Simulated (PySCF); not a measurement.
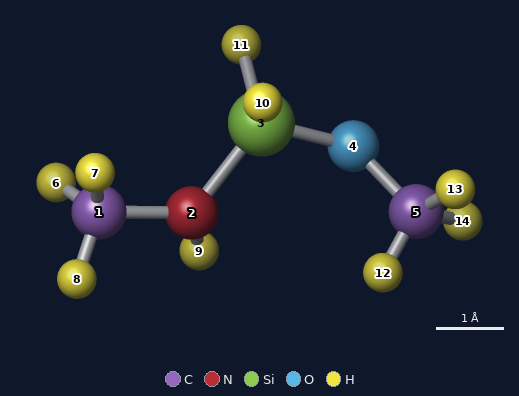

*The structure as given in the input (ball-and-stick view, seen on its broad side; atoms are numbered from 1 in the order of the input).*

**C$_{2}$H$_{9}$NOSi: geometry relaxation (part 1 of 2)**

C$_{2}$H$_{9}$NOSi, computed with PBE0-D3(BJ)/def2-SVP geometry optimisation, gas phase (PySCF 2.14.0).

**Input**
```
{"job": {"xc": "PBE0", "basis": "def2-SVP", "d3": "d3bj", "grid": 1, "shake": 0.01, "kind": "geom"}, "charge": 0, "multiplicity": 1}
C      2.346950     0.022200    -0.473230
N      0.923290    -0.289310    -0.339200
Si    -0.087410     0.338590     0.912840
O     -1.522020    -0.290290     0.801140
C     -2.476150    -0.206440    -0.250240
H      2.964740    -0.544480     0.177680
H      2.472660     1.093190    -0.219080
H      2.665660    -0.100010    -1.514050
H      0.747580    -1.230020    -0.611160
H     -0.019230     1.790260     0.735360
H      0.200660    -0.077100     2.303660
H     -1.984470    -0.310140    -1.205920
H     -3.009820     0.778330    -0.219890
H     -3.229590    -0.989850    -0.105660
```

The first line tells a small driver script what to run in PySCF; the rest is the geometry in Å.

Run on 1 CPU thread, shared host.

Command:
```bash
OMP_NUM_THREADS=1 python <driver script> task.json out
```

**Output**
```
step   0  E = -500.51547299  max force = 0.074709
step   1  E = -500.52668891  max force = 0.009138
step   2  E = -500.52729342  max force = 0.004130
step   3  E = -500.52791636  max force = 0.004702
step   4  E = -500.52836032  max force = 0.007869
step   5  E = -500.52900615  max force = 0.007993
step   6  E = -500.52936253  max force = 0.004162
step   7  E = -500.52957443  max force = 0.001426
step   8  E = -500.52980442  max force = 0.004601
step   9  E = -500.52998231  max force = 0.005492
step  10  E = -500.53016769  max force = 0.003727
step  11  E = -500.53035681  max force = 0.002009
step  12  E = -500.53045252  max force = 0.004186
step  13  E = -500.53055000  max force = 0.004083
step  14  E = -500.53060116  max force = 0.001718
step  15  E = -500.53062141  max force = 0.000515
step  16  E = -500.53062895  max force = 0.000749
step  17  E = -500.53064821  max force = 0.000825
step  18  E = -500.53065985  max force = 0.000562
step  19  E = -500.53066880  max force = 0.000244
optimisation converged
```

**Trajectory as extended XYZ (Å, eV, eV/Å), 20 frames, from step=0 to step=19**
```
14
Properties=species:S:1:pos:R:3:forces:R:3 step=0 energy=-13619.71975
C     2.3470    0.0222   -0.4732   -1.8257   1.4043  -0.6307
N     0.9233   -0.2893   -0.3392    0.8476   0.5573   0.0636
Si   -0.0874    0.3386    0.9128    2.6680   0.5022   0.3272
O    -1.5220   -0.2903    0.8011   -3.8417  -1.1940  -1.0232
C    -2.4762   -0.2064   -0.2502    0.0717   0.7117   1.2908
H     2.9647   -0.5445    0.1777    1.0262  -0.8695   0.8736
H     2.4727    1.0932   -0.2191    0.2007  -0.1723  -0.0779
H     2.6657   -0.1000   -1.5140    0.2050  -0.0720  -0.1491
H     0.7476   -1.2300   -0.6112   -0.3376  -1.0052  -0.1798
H    -0.0192    1.7903    0.7354    0.0321   0.7052   0.1003
H     0.2007   -0.0771    2.3037    0.4821   0.1514   0.3269
H    -1.9845   -0.3101   -1.2059    0.1776  -0.1411  -0.7895
H    -3.0098    0.7783   -0.2199    0.2902  -0.4335  -0.0536
H    -3.2296   -0.9899   -0.1057    0.0037  -0.1445  -0.0787
14
Properties=species:S:1:pos:R:3:forces:R:3 step=1 energy=-13620.02494
C     2.2814    0.0280   -0.4957   -0.0422   0.0179   0.2018
N     0.8948   -0.3269   -0.2902    0.0879  -0.2418  -0.0313
Si   -0.0765    0.3172    0.9885   -0.4699  -0.2538  -0.1690
O    -1.6082   -0.3431    0.8269    0.4361   0.1804   0.1664
C    -2.4367   -0.1787   -0.2875    0.0645   0.0551  -0.0419
H     2.9819   -0.5296    0.1659   -0.0357   0.1135  -0.1847
H     2.4238    1.1004   -0.2853    0.0236   0.0109  -0.0016
H     2.5876   -0.1295   -1.5416    0.0420  -0.0450  -0.0283
H     0.7043   -1.2994   -0.5276   -0.0183   0.1165   0.0728
H    -0.0531    1.8035    0.8350    0.0124   0.0654   0.0452
H     0.3284   -0.0427    2.3800   -0.0169  -0.0121   0.0118
H    -1.8843   -0.2958   -1.2396   -0.0667  -0.0098   0.0409
H    -2.9153    0.8177   -0.2915   -0.0108   0.0060  -0.0296
H    -3.2348   -0.9361   -0.2455   -0.0060  -0.0032  -0.0525
14
Properties=species:S:1:pos:R:3:forces:R:3 step=2 energy=-13620.04140
C     2.2700    0.0361   -0.5026   -0.0879   0.0577  -0.0354
N     0.8996   -0.3607   -0.2646    0.0903  -0.0610   0.0889
Si   -0.0834    0.2914    1.0021   -0.2124  -0.0728  -0.0812
O    -1.6142   -0.3470    0.8328    0.1585   0.0864   0.0362
C    -2.4241   -0.1633   -0.2946    0.0081   0.0255  -0.0264
H     3.0112   -0.4722    0.1456   -0.0182  -0.0010  -0.0224
H     2.3814    1.1189   -0.3271   -0.0134  -0.0063  -0.0020
H     2.5617   -0.1428   -1.5506    0.0178  -0.0095  -0.0069
H     0.7216   -1.3378   -0.4805    0.0300   0.0054   0.0154
H    -0.0514    1.7813    0.8526    0.0331   0.0081   0.0168
H     0.3068   -0.0650    2.3993   -0.0196  -0.0234   0.0008
H    -1.8639   -0.2906   -1.2386    0.0022  -0.0071   0.0075
H    -2.8843    0.8420   -0.3082    0.0093  -0.0003   0.0092
H    -3.2378   -0.9050   -0.2737    0.0023  -0.0019  -0.0006
14
Properties=species:S:1:pos:R:3:forces:R:3 step=3 energy=-13620.05835
C     2.2311    0.0555   -0.5244   -0.0503   0.0647  -0.2418
N     0.9107   -0.4272   -0.2021   -0.0597   0.0702   0.1787
Si   -0.0959    0.2391    1.0381    0.2072   0.1618   0.0386
O    -1.6277   -0.3525    0.8387   -0.2121  -0.0643  -0.0639
C    -2.3883   -0.1315   -0.3172   -0.0635  -0.0156  -0.0196
H     3.0400   -0.3523    0.1057    0.0583  -0.0632   0.1198
H     2.2632    1.1523   -0.4193   -0.0087  -0.0109   0.0052
H     2.4957   -0.1682   -1.5728   -0.0237   0.0241   0.0175
H     0.7747   -1.4171   -0.3750    0.0802  -0.0852  -0.0338
H    -0.0290    1.7310    0.8904    0.0496  -0.0391  -0.0149
H     0.2556   -0.1167    2.4463   -0.0325  -0.0450  -0.0156
H    -1.8013   -0.2830   -1.2392    0.0486  -0.0007  -0.0195
H    -2.8024    0.8933   -0.3440    0.0061  -0.0035   0.0168
H    -3.2332   -0.8377   -0.3334    0.0006   0.0067   0.0326
14
Properties=species:S:1:pos:R:3:forces:R:3 step=4 energy=-13620.07043
C     2.1902    0.0738   -0.5478   -0.0199   0.0364  -0.2615
N     0.9273   -0.4821   -0.1322   -0.0969   0.0804   0.1785
Si   -0.1058    0.1948    1.0786    0.4046   0.2356   0.0875
O    -1.6431   -0.3513    0.8378   -0.3874  -0.0966  -0.1253
C    -2.3551   -0.1028   -0.3449   -0.0565  -0.0415   0.0100
H     3.0570   -0.2359    0.0607    0.0600  -0.0526   0.1314
H     2.1444    1.1741   -0.5082   -0.0029  -0.0112   0.0157
H     2.4241   -0.1947   -1.5935   -0.0414   0.0277   0.0223
H     0.8427   -1.4833   -0.2671    0.0926  -0.0797  -0.0396
H     0.0114    1.6846    0.9338    0.0327  -0.0491  -0.0223
H     0.1933   -0.1740    2.4950   -0.0362  -0.0552  -0.0244
H    -1.7415   -0.2825   -1.2441    0.0476   0.0014  -0.0222
H    -2.7246    0.9383   -0.3869    0.0040  -0.0021   0.0139
H    -3.2270   -0.7738   -0.3893   -0.0004   0.0067   0.0359
14
Properties=species:S:1:pos:R:3:forces:R:3 step=5 energy=-13620.08800
C     2.1171    0.0985   -0.5888    0.0178   0.0161  -0.1630
N     0.9649   -0.5463   -0.0122   -0.0519  -0.0040   0.1391
Si   -0.1164    0.1384    1.1468    0.4110   0.1919   0.0837
O    -1.6643   -0.3384    0.8284   -0.4005  -0.0401  -0.1501
C    -2.2982   -0.0629   -0.3934   -0.0081  -0.0564   0.0729
H     3.0581   -0.0569   -0.0296    0.0225  -0.0197   0.0670
H     1.9487    1.1855   -0.6431    0.0111  -0.0010   0.0179
H     2.2979   -0.2478   -1.6217   -0.0381   0.0262   0.0119
H     0.9737   -1.5574   -0.0908    0.0489  -0.0333  -0.0126
H     0.0838    1.6200    1.0208   -0.0244  -0.0314  -0.0168
H     0.0810   -0.2727    2.5673   -0.0027  -0.0573  -0.0332
H    -1.6481   -0.2955   -1.2545    0.0200   0.0027  -0.0249
H    -2.5974    0.9988   -0.4647   -0.0019   0.0032  -0.0049
H    -3.2077   -0.6782   -0.4725   -0.0037   0.0031   0.0129
14
Properties=species:S:1:pos:R:3:forces:R:3 step=6 energy=-13620.09770
C     2.0475    0.1139   -0.6270    0.0269   0.0254  -0.0195
N     1.0110   -0.5787    0.0983    0.0397  -0.0929   0.0603
Si   -0.1202    0.1031    1.2055    0.1895   0.0800   0.0055
O    -1.6768   -0.3186    0.8157   -0.2140   0.0370  -0.1082
C    -2.2458   -0.0348   -0.4349    0.0366  -0.0407   0.1021
H     3.0371    0.0886   -0.1302   -0.0214  -0.0129  -0.0068
H     1.7760    1.1733   -0.7514    0.0146   0.0112   0.0133
H     2.1790   -0.3044   -1.6396   -0.0177   0.0218  -0.0078
H     1.1059   -1.5885    0.0698   -0.0130   0.0082   0.0295
H     0.1281    1.5773    1.1104   -0.0646   0.0044  -0.0015
H    -0.0070   -0.3645    2.6150    0.0391  -0.0456  -0.0238
H    -1.5735   -0.3191   -1.2643   -0.0094   0.0012  -0.0183
H    -2.4848    1.0396   -0.5382   -0.0034   0.0061  -0.0158
H    -3.1835   -0.6021   -0.5375   -0.0029  -0.0032  -0.0090
14
Properties=species:S:1:pos:R:3:forces:R:3 step=7 energy=-13620.10346
C     2.0270    0.1188   -0.6386    0.0111   0.0118   0.0523
N     1.0362   -0.5844    0.1414    0.0733  -0.0642  -0.0059
Si   -0.1184    0.0964    1.2222   -0.0268  -0.0178  -0.0456
O    -1.6826   -0.3035    0.8080   -0.0020   0.0520  -0.0191
C    -2.2327   -0.0276   -0.4502    0.0374  -0.0192   0.0636
H     3.0318    0.1276   -0.1714   -0.0350  -0.0137  -0.0455
H     1.7261    1.1688   -0.7741    0.0060   0.0088   0.0173
H     2.1323   -0.3166   -1.6465   -0.0005   0.0125  -0.0203
H     1.1604   -1.5917    0.1341   -0.0241   0.0281   0.0431
H     0.1273    1.5706    1.1454   -0.0409   0.0150   0.0021
H    -0.0237   -0.4080    2.6188    0.0267  -0.0183  -0.0020
H    -1.5613   -0.3414   -1.2707   -0.0199   0.0021  -0.0060
H    -2.4463    1.0503   -0.5757   -0.0017   0.0059  -0.0147
H    -3.1829   -0.5742   -0.5510   -0.0036  -0.0029  -0.0193
14
Properties=species:S:1:pos:R:3:forces:R:3 step=8 energy=-13620.10972
C     1.9718    0.1230   -0.6634   -0.0217   0.0071   0.0795
N     1.0855   -0.5868    0.2296    0.0920  -0.0398  -0.0524
Si   -0.1182    0.0810    1.2594   -0.2366  -0.0682  -0.0866
O    -1.6852   -0.2822    0.7939    0.1875   0.0286   0.0657
C    -2.1899   -0.0135   -0.4812    0.0161   0.0193  -0.0057
H     3.0055    0.2039   -0.2743   -0.0245  -0.0213  -0.0485
H     1.6071    1.1494   -0.8200    0.0076   0.0139   0.0137
H     2.0223   -0.3542   -1.6566    0.0053   0.0100  -0.0267
H     1.2692   -1.5834    0.2720   -0.0220   0.0142   0.0486
H     0.1155    1.5572    1.2164   -0.0127   0.0241   0.0147
H    -0.0610   -0.4824    2.6338    0.0270   0.0130   0.0123
H    -1.5157   -0.3768   -1.2797   -0.0190  -0.0010   0.0032
H    -2.3526    1.0694   -0.6421    0.0012   0.0015  -0.0047
H    -3.1612   -0.5194   -0.5960   -0.0002  -0.0014  -0.0130
14
Properties=species:S:1:pos:R:3:forces:R:3 step=9 energy=-13620.11456
C     1.9248    0.1212   -0.6806   -0.0257  -0.0110   0.0561
N     1.1263   -0.5782    0.2985    0.0519  -0.0004  -0.0523
Si   -0.1199    0.0729    1.2857   -0.2824  -0.0590  -0.0862
O    -1.6810   -0.2731    0.7798    0.2435  -0.0176   0.0932
C    -2.1518   -0.0054   -0.5063   -0.0113   0.0411  -0.0547
H     2.9790    0.2411   -0.3671   -0.0027  -0.0200  -0.0339
H     1.5223    1.1328   -0.8420    0.0071   0.0110   0.0168
H     1.9211   -0.3849   -1.6614   -0.0002   0.0084  -0.0236
H     1.3539   -1.5622    0.3865    0.0003   0.0064   0.0298
H     0.0879    1.5536    1.2693    0.0137   0.0143   0.0183
H    -0.0780   -0.5301    2.6427    0.0099   0.0312   0.0224
H    -1.4770   -0.3999   -1.2898   -0.0095  -0.0039   0.0111
H    -2.2784    1.0798   -0.6869    0.0043  -0.0030   0.0054
H    -3.1360   -0.4825   -0.6363    0.0013   0.0024  -0.0022
14
Properties=species:S:1:pos:R:3:forces:R:3 step=10 energy=-13620.11961
C     1.8868    0.1155   -0.6910   -0.0265  -0.0271  -0.0047
N     1.1583   -0.5638    0.3528   -0.0087   0.0548  -0.0165
Si   -0.1244    0.0717    1.3034   -0.1916  -0.0256  -0.0474
O    -1.6715   -0.2767    0.7650    0.1754  -0.0708   0.0699
C    -2.1182   -0.0039   -0.5280   -0.0347   0.0493  -0.0743
H     2.9594    0.2350   -0.4541    0.0227  -0.0144  -0.0050
H     1.4777    1.1274   -0.8353    0.0100   0.0053   0.0174
H     1.8162   -0.3995   -1.6660   -0.0099   0.0063  -0.0091
H     1.4152   -1.5357    0.4807    0.0311  -0.0037  -0.0040
H     0.0492    1.5578    1.3029    0.0423  -0.0053   0.0110
H    -0.0823   -0.5488    2.6525   -0.0240   0.0378   0.0210
H    -1.4433   -0.4156   -1.3025    0.0056  -0.0065   0.0155
H    -2.2201    1.0830   -0.7158    0.0067  -0.0065   0.0126
H    -3.1100   -0.4611   -0.6728    0.0016   0.0065   0.0135
```

Run time: the PBE0-D3(BJ)/def2-SVP geometry optimisation behind this (14 atoms in its input) took 1.8 min (wall time) on one thread of Arm Neoverse V1, with a peak memory of 0.5 GiB. The machine was shared with other jobs.
